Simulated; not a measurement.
# Formation energy of V_C in SiC

A C vacancy (V_C) in SiC (F4̄3m), in a supercell of 54 atoms. The total energies were computed with r²SCAN. Zero on the horizontal axis is the valence edge.

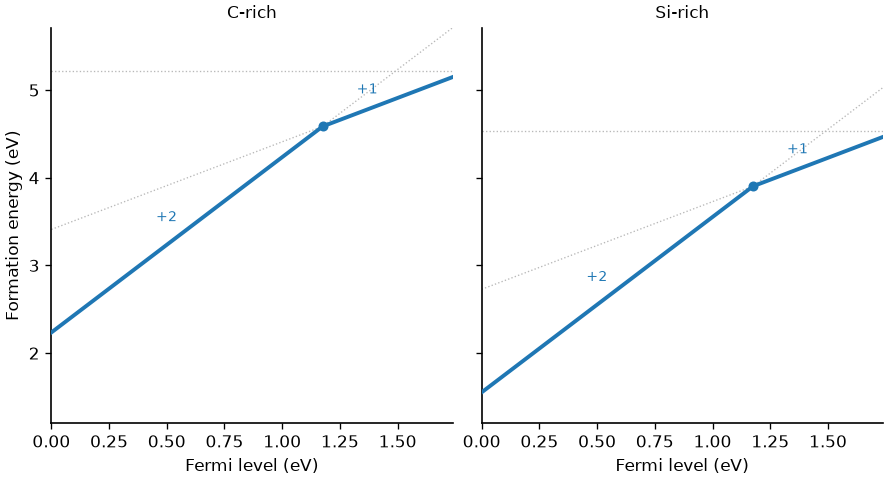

As the Fermi level rises through the gap, the lowest state goes +2 → +1. The transition level is ε(+2/+1) = 1.18 eV above the valence edge. ε(+1/0) lies less than 0.2 eV outside the gap, too little to rule it out inside. Going from C-rich to Si-rich conditions lowers all formation energies by 0.68 eV and leaves the transition levels where they are. Dotted lines continue the other charge states. Compounds other than the host aren't considered in these limits. Charge states from +2 to −2 were run. In charge states −1 and −2 carriers would sit in a band of the host, so they are left out. The corrections for finite cell size reach 0.41 eV. The gap is 1.74 eV in r²SCAN, as a rule still less than the measured one.

Wall times in the study that this comes from, which may hold more runs than are used here, all on 4 threads of Arm Neoverse V1, shared host:

| run | level | formula | atoms | charge | k-mesh | cutoff | runs | wall time |
| --- | --- | --- | --- | --- | --- | --- | --- | --- |
| relaxation of atoms | r2SCAN | Si27C26 | 53 | -2 to +2 | 2×2×2 | 500 eV | 3 | 2 to 6.1 min each |
| relaxation of atoms | r2SCAN, spin-polarised | Si27C26 | 53 | -2 to +1 | 2×2×2 | 500 eV | 4 | 7.8 to 21 min each |
| relaxation of atoms | r2SCAN | SiC | 2 | 0 | 6×6×6 | 500 eV | 1 | 1.2 s |
| SCF, from a saved state | r2SCAN | Si27C26 | 53 | -2 to +2 | 2×2×2 | 500 eV | 8 | 22 to 43 s each |
| SCF and fields at the nuclei, from a saved state | r2SCAN, spin-polarised | Si27C26 | 53 | -2 to +1 | 2×2×2 | 500 eV | 4 | 52 to 62 s each |
| SCF and bands | r2SCAN | SiC | 2 | 0 | 6×6×6 | 500 eV | 1 | 2.5 s |
| place-levels (post-processing) | r2SCAN | Si27C26 | 53 | 0 | – | – | 1 | 0.78 s |

Each time is that of one step. Some steps read the files of earlier runs, which need not all be listed here.
